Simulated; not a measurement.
# Pd2Pt: from a guess to a relaxed structure, part 2 of 3

Aim: relax a trial structure of Pd2Pt and see where it ends.

DFT PBE, scalar-relativistic, plane waves, PAW. The steps go on from the part before.

## 3. A loose first relaxation

The input, input.yaml:

```yaml
crystal:
  lattice:
    - [3.48287389, 0.0, 0.0]
    - [-1.74143694, 3.01625727, 0.0]
    - [0.0, 0.0, 3.62682242]
  atoms:
    - { symbol: Pd, position: [0.33333333, 0.66666667, 0.5] }
    - { symbol: Pd, position: [0.66666667, 0.33333333, 0.5] }
    - { symbol: Pt, position: [0.0, 0.0, 0.0] }
basis:
  ecutwfc: 420
kpoints:
  mp_grid: { grid: [6, 6, 6] }
hamiltonian:
  xc: pbe
scf:
  occupations: { method: gaussian, width: 0.1 }
  lower_state_search: "off"
output:
  forces: true
  stress: true
  eigenvalues: true
relax:
  adjacent_minimum: "off"
  f_tol: 0.04
  max_steps: 70
  cell: { stress_tol: 0.4 }
```

On the command line:

```
dft run input.yaml --threads 1 --pin off --max-ram 2560MiB --backend cpu --events-out ev --progress --plain --runs-dir out
```

Standard output:

```text
Warning: RAYON_NUM_THREADS=1 ignored (pool sized by the plan → 1); use --threads N
Engine: dft, x86_64-unknown-linux-gnu
Pseudopotentials: kind: paw
Pseudopotential: Pd, paw, valence charge 18, recommended cutoff 420 eV (normal), Pd.paw
Pseudopotential: Pt, paw, valence charge 18, recommended cutoff 420 eV (normal), Pt.paw
Functional definition: PBE
  parameter kappa = 0.804
  parameter beta = 0.06672455060314922
  exchange = pbe_x(kappa = kappa, mu = beta*pi^2/3)
  correlation = pbe_c(beta = beta)
Crystal: 3 atoms, lattice volume = 38.101 Å³
Basis set: ecut = 420 eV, 751 PW (Γ), exchange–correlation on 48×48×50 points (8 copies of the dense FFT grid, shifted against one another)
Bands: 33, of which v1, the nominal top of the filled ones, is band 27 counted from 1 (26 counted from 0)
Symmetry: 24 space group operations
Space group: P6/mmm (ITA 191), of the structure as read, at distance tolerance 3.4e-5 Å
k-points: 28 of 216
Non-local potential: Pd, projectors of the file, l = 0: 2, l = 1: 2, l = 2: 2, l = 3: 1
Non-local potential: Pt, projectors of the file, l = 0: 3, l = 1: 2, l = 2: 2, l = 3: 1
PAW form: soft (Blöchl's): semilocal exchange-correlation on the pseudo side does not see the compensation charge
PAW one-centre angular grid: Pd, 590 points (default); XC on 64 Gauss nodes
PAW one-centre angular grid: Pt, 590 points (default); XC on 64 Gauss nodes
Initial density: superposition of atomic densities (neutral atoms: chi_scale 0, normalization atom), corrected by the library's trained network
Initial wavefunctions: pseudopotential atomic-orbital guess
Functional: x = pbe(κ = 0.804, μ = 0.2195149727645171), c = pbe(β = 0.06672455060314922)
SCF iter   1: F=—  HF=-26458.824636 eV  |F-HF|=—  |Δ(HF+E_count)|=         —  Δρ=2.44e-2  dr2=3.15e-1  ethr=1.77e-3  ⟨swp⟩=5.6  Hψ=3695  notcnv=0  defer=1
preconditioner: auto → Kerker (q_TF=auto, 2.892 Å⁻¹)  [metal: Δε(μ)=0.034 eV  Ē_g=11.199 eV  σ=0.100 eV  W_gap=0.19  n_scr=20 (ndim 8)  ℏωp=32.9 eV  f_vac=0.000  D(μ)=2.06/eV (n_scr^D=20)]
SCF iter   2: F=—  HF=-26458.790168 eV  |F-HF|=—  |Δ(HF+E_count)|=   3.45e-2  Δρ=1.19e-2  dr2=8.01e-2  ethr=5.84e-4  ⟨swp⟩=2.0  Hψ=1199  notcnv=0  defer=6
SCF iter   3: F=—  HF=-26458.777356 eV  |F-HF|=—  |Δ(HF+E_count)|=   1.28e-2  Δρ=2.38e-3  dr2=3.44e-3  ethr=1.48e-4  ⟨swp⟩=1.1  Hψ=899  notcnv=0  defer=6
SCF iter   4: F=—  HF=-26458.776579 eV  |F-HF|=—  |Δ(HF+E_count)|=   7.77e-4  Δρ=5.60e-4  dr2=1.19e-4  ethr=6.37e-6  ⟨swp⟩=2.1  Hψ=1107  notcnv=0  defer=6
SCF iter   5: F=—  HF=-26458.776564 eV  |F-HF|=—  |Δ(HF+E_count)|=   1.46e-5  Δρ=1.45e-4  dr2=1.05e-5  ethr=2.20e-7  ⟨swp⟩=2.4  Hψ=1628  notcnv=0  defer=6
SCF iter   6: F=—  HF=-26458.776459 eV  |F-HF|=—  |Δ(HF+E_count)|=   1.05e-4  Δρ=3.81e-5  dr2=7.40e-7  ethr=1.95e-8  ⟨swp⟩=2.2  Hψ=1116  notcnv=0  defer=6
SCF iter   7: F=-26458.776459 eV  HF=-26458.776459 eV  |F-HF|=1.09e-8  |Δ(HF+E_count)|=   1.15e-7  Δρ=8.38e-6  dr2=3.06e-8  ethr=1.85e-10  ⟨swp⟩=8.2  Hψ=3635  notcnv=0
SCF 1 converged in 7 iterations: F = -26458.776459 eV  dr2 = 3.06e-8
relax step   1: F+E_penalty+E_count = -26458.77645902 eV  Δ(F+E_penalty+E_count) = +0.000e0 eV  max|allowed force component| = 4.626e-18 eV/Å  Δτ_max = 0.0000 Å  P = +156.593 GPa  Ω = 38.101 Å³  (7 SCF iters, dr2 threshold 1.00e-7 eV, accepted)
Crystal: 3 atoms, lattice volume = 42.304 Å³
Basis set: ecut = 420 eV, 829 PW (Γ), exchange–correlation on 48×48×50 points (8 copies of the dense FFT grid, shifted against one another)
Initial density: handed on by an earlier stage of this run
Initial wavefunctions: those handed on with the density
iter 1 solved again at ethr=1.60e-4 eV; its pass at ethr=3.10e-3 eV (dr2=8.65e-2 eV) is discarded
SCF iter   1: F=—  HF=-26462.727664 eV  |F-HF|=—  |Δ(HF+E_count)|=         —  Δρ=1.46e-2  dr2=8.33e-2  ethr=1.60e-4  ⟨swp⟩=1.2  Hψ=4265  notcnv=0
preconditioner: auto → Kerker (q_TF=auto, 2.842 Å⁻¹)  [metal: Δε(μ)=0.015 eV  Ē_g=10.032 eV  σ=0.100 eV  W_gap=0.08  n_scr=20 (ndim 8)  ℏωp=31.3 eV  f_vac=0.000  D(μ)=3.10/eV (n_scr^D=28)]
SCF iter   2: F=—  HF=-26462.714114 eV  |F-HF|=—  |Δ(HF+E_count)|=   1.36e-2  Δρ=7.73e-3  dr2=3.41e-2  ethr=1.54e-4  ⟨swp⟩=1.0  Hψ=924  notcnv=0
SCF iter   3: F=—  HF=-26462.706927 eV  |F-HF|=—  |Δ(HF+E_count)|=   7.19e-3  Δρ=1.59e-3  dr2=1.79e-3  ethr=6.31e-5  ⟨swp⟩=2.0  Hψ=1535  notcnv=0
SCF iter   4: F=—  HF=-26462.706519 eV  |F-HF|=—  |Δ(HF+E_count)|=   4.07e-4  Δρ=4.01e-4  dr2=1.15e-4  ethr=3.31e-6  ⟨swp⟩=1.7  Hψ=1208  notcnv=0
SCF iter   5: F=—  HF=-26462.706401 eV  |F-HF|=—  |Δ(HF+E_count)|=   1.18e-4  Δρ=1.21e-4  dr2=6.97e-6  ethr=2.12e-7  ⟨swp⟩=1.8  Hψ=1120  notcnv=0
SCF iter   6: F=—  HF=-26462.706401 eV  |F-HF|=—  |Δ(HF+E_count)|=   3.33e-7  Δρ=3.01e-5  dr2=5.49e-7  ethr=1.29e-8  ⟨swp⟩=2.4  Hψ=1322  notcnv=0
SCF iter   7: F=-26462.706401 eV  HF=-26462.706401 eV  |F-HF|=8.93e-9  |Δ(HF+E_count)|=   3.12e-8  Δρ=6.51e-6  dr2=2.23e-8  ethr=5.56e-10  ⟨swp⟩=4.9  Hψ=3343  notcnv=0
SCF 2 converged in 7 iterations: F = -26462.706401 eV  dr2 = 2.23e-8
relax step   2: F+E_penalty+E_count = -26462.70640126 eV  Δ(F+E_penalty+E_count) = -3.930e0 eV  max|allowed force component| = 3.084e-17 eV/Å  Δτ_max = 0.0000 Å  P = +83.527 GPa  Ω = 42.304 Å³  energy of the carried Pulay correction = -5.679e-3 eV  (7 SCF iters, dr2 threshold 3.00e-7 eV, accepted)
Crystal: 3 atoms, lattice volume = 45.967 Å³
Basis set: ecut = 420 eV, 889 PW (Γ), exchange–correlation on 48×48×50 points (8 copies of the dense FFT grid, shifted against one another)
iter 1 solved again at ethr=1.11e-4 eV; its pass at ethr=3.10e-3 eV (dr2=6.00e-2 eV) is discarded
SCF iter   1: F=—  HF=-26464.923126 eV  |F-HF|=—  |Δ(HF+E_count)|=         —  Δρ=1.11e-2  dr2=5.89e-2  ethr=1.11e-4  ⟨swp⟩=1.1  Hψ=4665  notcnv=0
preconditioner: auto → Kerker (q_TF=auto, 2.803 Å⁻¹)  [metal: Δε(μ)=0.029 eV  Ē_g=9.204 eV  σ=0.100 eV  W_gap=0.16  n_scr=20 (ndim 8)  ℏωp=30.0 eV  f_vac=0.000  D(μ)=5.54/eV (n_scr^D=70)]
SCF iter   2: F=—  HF=-26464.914620 eV  |F-HF|=—  |Δ(HF+E_count)|=   8.51e-3  Δρ=6.26e-3  dr2=2.46e-2  ethr=1.09e-4  ⟨swp⟩=1.0  Hψ=924  notcnv=0
SCF iter   3: F=—  HF=-26464.909513 eV  |F-HF|=—  |Δ(HF+E_count)|=   5.11e-3  Δρ=1.12e-3  dr2=6.58e-4  ethr=4.56e-5  ⟨swp⟩=1.2  Hψ=929  notcnv=0
SCF iter   4: F=—  HF=-26464.909386 eV  |F-HF|=—  |Δ(HF+E_count)|=   1.28e-4  Δρ=3.55e-4  dr2=7.98e-5  ethr=1.22e-6  ⟨swp⟩=2.5  Hψ=1570  notcnv=0
SCF iter   5: F=—  HF=-26464.909285 eV  |F-HF|=—  |Δ(HF+E_count)|=   1.00e-4  Δρ=1.07e-4  dr2=4.39e-6  ethr=1.48e-7  ⟨swp⟩=1.6  Hψ=1093  notcnv=0
SCF iter   6: F=—  HF=-26464.909286 eV  |F-HF|=—  |Δ(HF+E_count)|=   1.03e-6  Δρ=2.47e-5  dr2=3.46e-7  ethr=8.14e-9  ⟨swp⟩=2.2  Hψ=1273  notcnv=0
SCF iter   7: F=-26464.909286 eV  HF=-26464.909286 eV  |F-HF|=7.66e-9  |Δ(HF+E_count)|=   4.14e-8  Δρ=5.56e-6  dr2=1.96e-8  ethr=5.56e-10  ⟨swp⟩=4.5  Hψ=3022  notcnv=0
SCF 3 converged in 7 iterations: F = -26464.909286 eV  dr2 = 1.96e-8
relax step   3: F+E_penalty+E_count = -26464.90928641 eV  Δ(F+E_penalty+E_count) = -2.203e0 eV  max|allowed force component| = 8.018e-17 eV/Å  Δτ_max = 0.0000 Å  P = +41.183 GPa  Ω = 45.967 Å³  energy of the carried Pulay correction = -1.055e-2 eV  (7 SCF iters, dr2 threshold 3.00e-7 eV, accepted)
[... from here on, the SCF cycles and remarks between the steps are left out ...]
relax step   4: F+E_penalty+E_count = -26466.15037984 eV  Δ(F+E_penalty+E_count) = -1.241e0 eV  max|allowed force component| = 5.551e-17 eV/Å  Δτ_max = 0.0000 Å  P = +15.576 GPa  Ω = 48.477 Å³  energy of the carried Pulay correction = -1.433e-2 eV  (6 SCF iters, dr2 threshold 3.00e-7 eV, accepted)
relax step   5: F+E_penalty+E_count = -26466.75503161 eV  Δ(F+E_penalty+E_count) = -6.047e-1 eV  max|allowed force component| = 5.782e-17 eV/Å  Δτ_max = 0.0000 Å  P = +3.283 GPa  Ω = 48.889 Å³  energy of the carried Pulay correction = -1.594e-2 eV  (6 SCF iters, dr2 threshold 3.00e-7 eV, accepted)
relax step   6: F+E_penalty+E_count = -26467.12157526 eV  Δ(F+E_penalty+E_count) = -3.665e-1 eV  max|allowed force component| = 8.943e-17 eV/Å  Δτ_max = 0.0000 Å  P = -1.131 GPa  Ω = 47.910 Å³  energy of the carried Pulay correction = -1.590e-2 eV  (6 SCF iters, dr2 threshold 3.00e-7 eV, accepted)
relax step   7: F+E_penalty+E_count = -26467.39709794 eV  Δ(F+E_penalty+E_count) = -2.755e-1 eV  max|allowed force component| = 1.002e-16 eV/Å  Δτ_max = 0.0000 Å  P = -1.196 GPa  Ω = 46.286 Å³  energy of the carried Pulay correction = -1.502e-2 eV  (6 SCF iters, dr2 threshold 3.00e-7 eV, accepted)
relax step   8: F+E_penalty+E_count = -26467.59415916 eV  Δ(F+E_penalty+E_count) = -1.971e-1 eV  max|allowed force component| = 8.481e-17 eV/Å  Δτ_max = 0.0000 Å  P = +1.071 GPa  Ω = 44.454 Å³  energy of the carried Pulay correction = -1.381e-2 eV  (6 SCF iters, dr2 threshold 3.00e-7 eV, accepted)
relax step   9: F+E_penalty+E_count = -26467.54156714 eV  Δ(F+E_penalty+E_count) = +5.259e-2 eV  max|allowed force component| = 3.701e-17 eV/Å  Δτ_max = 0.0000 Å  P = +5.369 GPa  Ω = 42.715 Å³  energy of the carried Pulay correction = -1.264e-2 eV  (6 SCF iters, dr2 threshold 3.00e-7 eV, rejected (line search))
relax step  10: F+E_penalty+E_count = -26467.62662100 eV  Δ(F+E_penalty+E_count) = -3.246e-2 eV  max|allowed force component| = 8.327e-17 eV/Å  Δτ_max = 0.0000 Å  P = +0.012 GPa  Ω = 44.130 Å³  energy of the carried Pulay correction = -1.373e-2 eV  (7 SCF iters, accepted)
relax step  11: F+E_penalty+E_count = -26467.62936051 eV  Δ(F+E_penalty+E_count) = -2.740e-3 eV  max|allowed force component| = 5.860e-17 eV/Å  Δτ_max = 0.0000 Å  P = -0.058 GPa  Ω = 43.967 Å³  energy of the carried Pulay correction = -1.365e-2 eV  (6 SCF iters, dr2 threshold 3.00e-7 eV, accepted)
relax step  12: F+E_penalty+E_count = -26468.14030909 eV  Δ(F+E_penalty+E_count) = -5.109e-1 eV  max|allowed force component| = 3.701e-17 eV/Å  Δτ_max = 0.0000 Å  P = +15.807 GPa  Ω = 43.967 Å³  stress off target by 2.31e1 GPa  SCF on the basis re-selected at this cell (its energy is not comparable with the rows above)  (7 SCF iters)
relax step  13: F+E_penalty+E_count = -26468.32269590 eV  Δ(F+E_penalty+E_count) = -1.824e-1 eV  max|allowed force component| = 5.667e-17 eV/Å  Δτ_max = 0.0000 Å  P = +7.459 GPa  Ω = 45.359 Å³  energy of the carried Pulay correction = -8.639e-4 eV  (6 SCF iters, dr2 threshold 3.00e-7 eV, accepted)
relax step  14: F+E_penalty+E_count = -26468.39075581 eV  Δ(F+E_penalty+E_count) = -6.806e-2 eV  max|allowed force component| = 1.850e-17 eV/Å  Δτ_max = 0.0000 Å  P = +1.836 GPa  Ω = 46.552 Å³  energy of the carried Pulay correction = -1.829e-3 eV  (6 SCF iters, dr2 threshold 3.00e-7 eV, accepted)
relax step  15: F+E_penalty+E_count = -26468.39304340 eV  Δ(F+E_penalty+E_count) = -2.288e-3 eV  max|allowed force component| = 4.626e-17 eV/Å  Δτ_max = 0.0000 Å  P = -0.141 GPa  Ω = 47.040 Å³  energy of the carried Pulay correction = -2.270e-3 eV  (6 SCF iters, dr2 threshold 3.00e-7 eV, accepted)
relax step  16: F+E_penalty+E_count = -26468.39321032 eV  Δ(F+E_penalty+E_count) = -1.669e-4 eV  max|allowed force component| = 1.079e-17 eV/Å  Δτ_max = 0.0000 Å  P = -0.003 GPa  Ω = 47.008 Å³  energy of the carried Pulay correction = -2.243e-3 eV  (6 SCF iters, dr2 threshold 3.00e-7 eV, accepted)
Basis set: ecut = 420 eV, 927 PW (Γ), exchange–correlation on 64×64×36 points (8 copies of the dense FFT grid, shifted against one another)
iter 1 solved again at ethr=1.46e-8 eV; its pass at ethr=3.10e-3 eV (dr2=7.91e-6 eV) is discarded
SCF iter   1: F=—  HF=-26468.394162 eV  |F-HF|=—  |Δ(HF+E_count)|=         —  Δρ=3.90e-4  dr2=2.59e-6  ethr=1.46e-8  ⟨swp⟩=3.4  Hψ=5805  notcnv=0
preconditioner: auto → none  [metal: Δε(μ)=0.011 eV  Ē_g=8.889 eV  σ=0.100 eV  W_gap=0.06  n_scr=8 (ndim 8)  ℏωp=29.7 eV  f_vac=0.000  D(μ)=7.78/eV (n_scr^D=136)]
SCF iter   2: F=—  HF=-26468.394240 eV  |F-HF|=—  |Δ(HF+E_count)|=   7.79e-5  Δρ=1.92e-4  dr2=5.55e-7  ethr=4.79e-9  ⟨swp⟩=1.0  Hψ=924  notcnv=0
SCF iter   3: F=—  HF=-26468.394280 eV  |F-HF|=—  |Δ(HF+E_count)|=   4.06e-5  Δρ=1.99e-5  dr2=1.65e-8  ethr=1.03e-9  ⟨swp⟩=2.6  Hψ=1548  notcnv=0
iter 4 did not close the SCF: its close was put off for the readings that it lacked (scf_convergence_deferred on its scf_iter line)
SCF iter   4: F=-26468.394281 eV  HF=-26468.394281 eV  |F-HF|=5.02e-9  |Δ(HF+E_count)|=   3.94e-7  Δρ=2.52e-6  dr2=4.97e-10  ethr=3.06e-11  ⟨swp⟩=2.4  Hψ=1559  notcnv=0
iter 5 did not close the SCF: its close was put off for the readings that it lacked (scf_convergence_deferred on its scf_iter line)
SCF iter   5: F=-26468.394281 eV  HF=-26468.394281 eV  |F-HF|=7.28e-12  |Δ(HF+E_count)|=   5.13e-9  Δρ=2.53e-7  dr2=1.91e-11  ethr=1.00e-12  ⟨swp⟩=2.4  Hψ=1668  notcnv=0
SCF iter   6: F=-26468.394281 eV  HF=-26468.394281 eV  |F-HF|=3.64e-12  |Δ(HF+E_count)|=  3.64e-12  Δρ=5.11e-8  dr2=4.62e-13  ethr=1.00e-12  ⟨swp⟩=1.5  Hψ=1999  notcnv=0
SCF 17 converged in 6 iterations: F = -26468.394281 eV  dr2 = 4.62e-13
relax step  17: F+E_penalty+E_count = -26468.39428056 eV  Δ(F+E_penalty+E_count) = -1.070e-3 eV  max|allowed force component| = 3.701e-17 eV/Å  Δτ_max = 0.0000 Å  P = -0.087 GPa  Ω = 47.008 Å³  stress off target by 1.08e-1 GPa  SCF on the basis re-selected at this cell (its energy is not comparable with the rows above)  (6 SCF iters)
basis re-selected at this cell: Δ(F+E_penalty+E_count) = -1.070e-3 eV, ΔP = -0.085 GPa vs the last step (what re-selecting the basis moved, of the pressure what is left beyond the Pulay correction that the steps carried, after the strain that the cell walked since its last selection, with what the two solves' SCF thresholds leave and, on support functions, any second-order correction that the steps lacked; it is no measure of the basis error at this ecutwfc). The dense FFT grid was sized anew with the basis: this SCF ran on 32×32×18 points, the steps before it on 30×30×20, so part of this shift can come from that change (see relax.cell in the input reference). This SCF's stress stands 1.08e-1 GPa from its target on what of the cell is left free (relax.cell.stress_tol is 4.00e-1 GPa) and its largest allowed force component is 3.70e-17 eV/Å (relax.f_tol is 4.00e-2 eV/Å): within both
SCF converged after 6 iterations
Free energy (F): -26468.394281 eV
Harris-Foulkes:  -26468.394281 eV  (|F-HF|=3.64e-12)
Internal energy: -26468.355388 eV  (E = F + TS)
E sigma→0 (E₀):  -26468.374834 eV
Entropy (-TS):   -0.038892 eV (-12.964 meV/atom)
Fermi energy:    19.496458 eV
--- Per-component energies (eV) ---
  E_band       = -467.853427
  E_kinetic    = 1662.864772
  E_local      = -5203.014996  (includes V_loc(G=0)·N_el)
  E_nonlocal   = 634.810839
  E_hartree    = 2054.748451
  E_xc         = -598.098106
  E_vxc        = -724.685068  (∫ρ·V_xc dr)
  E_paw        = -16954.508185  (= ΣΔE_a)
  E_vpaw       = -947.326496  (= ΣTr[D̂ρ^β])
  E_aug_tail   = 0.000578  (compensation charges beyond the density's cutoff)
  E_ewald      = -8065.158740
  E_smearing   = -0.038892  (= −TS)
  E_closure    = -0.000000  (closes the sum)
  Σ components = -26468.394281   (vs F -26468.394281, Δ=0.00e0)
--- Forces (eV/Å), atoms counted from 1 ---
  atom   1  Pd     0.00000000    -0.00000000    -0.00000000
  atom   2  Pd    -0.00000000     0.00000000     0.00000000
  atom   3  Pt    -0.00000000    -0.00000000     0.00000000
  max |Σ_I F_I| component: 1.68e-29 eV/Å
--- Stress (GPa, compression-positive) ---
       -0.107807       0.000000      -0.000000
        0.000000      -0.107807      -0.000000
       -0.000000      -0.000000      -0.046149
  P = ⅓ Tr σ = -0.0873 GPa (-0.873 kbar)
--- Band table (eV; the first three rows and the last of 28) ---
  k-point 0: bands = ["-78.3143", "-64.5979", "-64.5393", "-32.4884", "-32.4884", "-32.4411", "-30.4450", "-30.4450", "-30.1745", "-30.1745", "-30.1538", "-30.1032", "11.6933", "14.1798", "16.0627", "16.0926", "16.1693", "16.1693", "16.3280", "16.3280", "17.0829", "17.0829", "17.9123", "17.9123", "18.0280", "18.0280", "19.7442", "19.7442", "26.0807", "26.3784", "26.3784", "27.3501", "27.3501"]
  k-point 1: bands = ["-78.3097", "-64.5914", "-64.5330", "-32.5307", "-32.4790", "-32.4790", "-30.4375", "-30.4375", "-30.2270", "-30.1725", "-30.1693", "-30.1693", "12.4352", "14.8931", "15.6912", "15.6912", "15.8562", "15.8562", "16.7681", "16.8937", "16.9935", "16.9935", "17.8732", "17.8732", "18.3559", "18.3559", "19.5054", "19.5054", "26.1496", "27.2655", "27.2655", "27.5904", "27.8127"]
  k-point 2: bands = ["-78.3007", "-64.5784", "-64.5204", "-32.7072", "-32.4603", "-32.4603", "-30.4223", "-30.4223", "-30.3717", "-30.3097", "-30.1590", "-30.1590", "14.1634", "14.8836", "14.8836", "15.0171", "15.0171", "16.1311", "17.0740", "17.0740", "17.4290", "17.4290", "18.8700", "18.9305", "18.9305", "18.9624", "19.3498", "19.3498", "25.9199", "27.4700", "28.0710", "28.6416", "28.6416"]
  k-point 27: bands = ["-78.2961", "-64.5430", "-64.5430", "-32.7967", "-32.4528", "-32.4528", "-30.4405", "-30.4087", "-30.4087", "-30.2848", "-30.2848", "-30.1243", "14.1410", "15.0235", "15.0235", "15.5975", "15.8907", "15.8907", "16.7038", "16.7038", "17.4242", "17.4242", "17.7895", "19.4472", "19.7687", "19.9072", "19.9072", "21.7404", "24.2916", "24.2916", "25.8296", "26.9403", "26.9403"]
--- Relaxed structure (15 steps of the walk, 14 accepted, 2 SCFs on fresh bases) ---
  F+E_penalty+E_count = -26468.39428056 eV   max|allowed force component| = 3.701e-17 eV/Å   (the final SCF, on the basis selected at the relaxed cell)
  cell:  # Å, volume = 47.0081 Å³
    - [4.499598075943364, -3.7294547576838834e-9, -7.849126485645451e-34]
    - [-2.2497990347418795, 3.896766242451263, -6.79063726046519e-35]
    - [8.216780142182553e-35, 1.362255655151319e-34, 2.680983734944579]
  atoms:
    - { symbol: Pd, position: [0.3333333333333333, 0.6666666666666666, 0.5000000000000001] }
    - { symbol: Pd, position: [0.6666666666666667, 0.33333333333333326, 0.5000000000000001] }
    - { symbol: Pt, position: [-1.3497814818924605e-33, 9.755112605902604e-35, -3.6553999546359383e-35] }
```

Run time: 20 s. Hardware: 1 thread of Intel Xeon 6975P-C (Granite Rapids), shared host; peak memory 0.37 GiB.

Relaxation path:

| step | E - E(step 1) (eV/cell) | largest force component (eV/Å) | pressure (GPa) | volume (Å³) |
| --- | --- | --- | --- | --- |
| 1 | 0.0000 | 0.0000 | 156.59 | 38.10 |
| 2 | -3.9299 | 0.0000 | 83.53 | 42.30 |
| 3 | -6.1328 | 0.0000 | 41.18 | 45.97 |
| 4 | -7.3739 | 0.0000 | 15.58 | 48.48 |
| 5 | -7.9786 | 0.0000 | 3.28 | 48.89 |
| 6 | -8.3451 | 0.0000 | -1.13 | 47.91 |
| 7 | -8.6206 | 0.0000 | -1.20 | 46.29 |
| 8 | -8.8177 | 0.0000 | 1.07 | 44.45 |
| 9 | -8.7651 | 0.0000 | 5.37 | 42.72 |
| 10 | -8.8502 | 0.0000 | 0.01 | 44.13 |
| 11 | -8.8529 | 0.0000 | -0.06 | 43.97 |
| 12 | -9.3638 | 0.0000 | 15.81 | 43.97 |
| 13 | -9.5462 | 0.0000 | 7.46 | 45.36 |
| 14 | -9.6143 | 0.0000 | 1.84 | 46.55 |
| 15 | -9.6166 | 0.0000 | -0.14 | 47.04 |
| 16 | -9.6168 | 0.0000 | 0.00 | 47.01 |
| 17 | -9.6178 | 0.0000 | -0.09 | 47.01 |

Step 1 is the start. Steps 12, 17 each repeat the geometry before them on a plane-wave basis chosen anew, so the energy can jump there without any move. Step 9 was tried and not accepted.

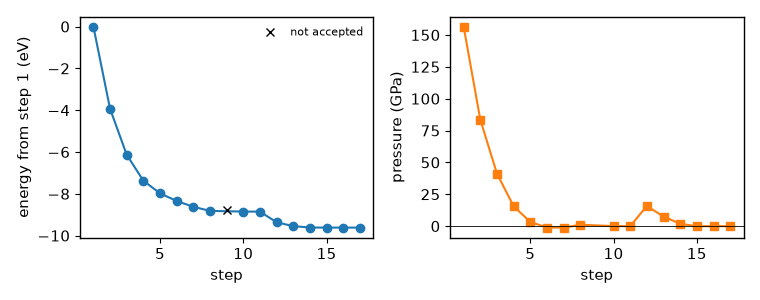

Energy and pressure along the relaxation.

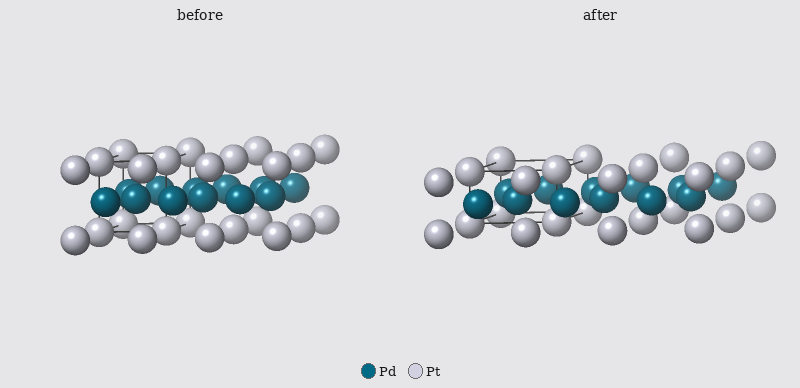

Before and after, at one scale.

|  | before | after | change |
| --- | --- | --- | --- |
| a (Å) | 3.483 | 4.500 | +29.2 % |
| b (Å) | 3.483 | 4.500 | +29.2 % |
| c (Å) | 3.627 | 2.681 | -26.1 % |
| volume (Å³/atom) | 12.70 | 15.67 | +23.4 % |
| shortest distance (Å) | 2.011 | 2.598 | +29.2 % |
| space group (0.01 Å) | P6/mmm | P6/mmm | same |

The run keeps the 24 symmetry operations of the start, so it could not have lowered the symmetry.

[end of part 2 of 3]
